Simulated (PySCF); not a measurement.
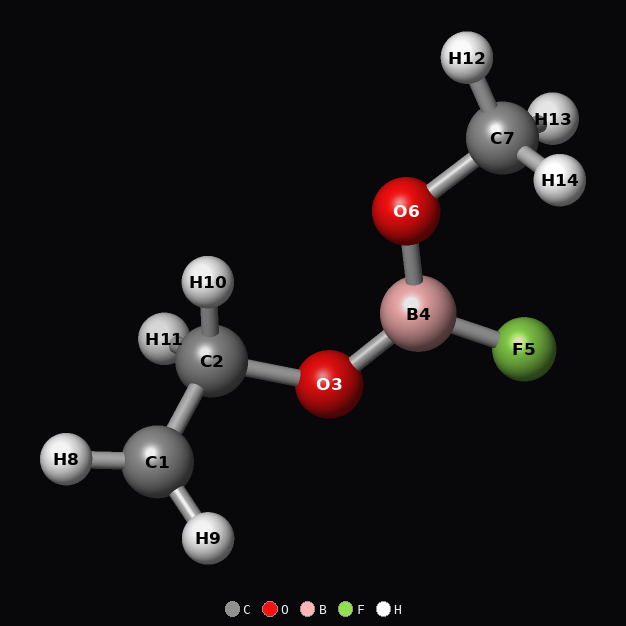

The species is neutral and a spin doublet. Computed geometry: GFN2-xTB optimisation. No frequency run is at hand to confirm it as a minimum. Level of theory: UKS B3LYP, pcH-1 on B C F H O, non-relativistic (PySCF 2.14.0). Fermi-contact and spin-dipolar terms alone, no spin-orbit part.

**Which nucleus has the largest dipolar (anisotropic) hyperfine coupling?**

13C at C1: principal values −82.2, −81.7, 163.9 MHz.

List the isotropic and dipolar parts for the nuclei with the largest dipolar parts, one of each equivalent set.

```tsv
atom	isotope	a_iso (MHz)	dipolar part (MHz)
C1	13C	87.9	−82.2, −81.7, 163.9
H9	1H	−66.3	−40.0, 0.1, 39.9
H8	1H	−63.2	−39.6, −0.4, 39.9
H10	1H	133.8	−5.9, −3.4, 9.3
H11	1H	125.7	−5.5, −3.8, 9.3
C2	13C	−39.3	−2.8, 1.0, 1.7
F5	19F	0.0	−1.0, −0.6, 1.6
O3	17O	1.2	−1.4, 0.6, 0.8
```

The geometry is semi-empirical. Around B such bond lengths and angles can be off by a tenth of an ångström or more and by several degrees, and values that hang on the shape move with them.

Timing: the PySCF run behind this (14 atoms in its input) took 57 s on one thread of Intel Xeon at 2.7 GHz, with a peak memory of 0.86 GiB. The host was shared with other jobs, which can slow a run.
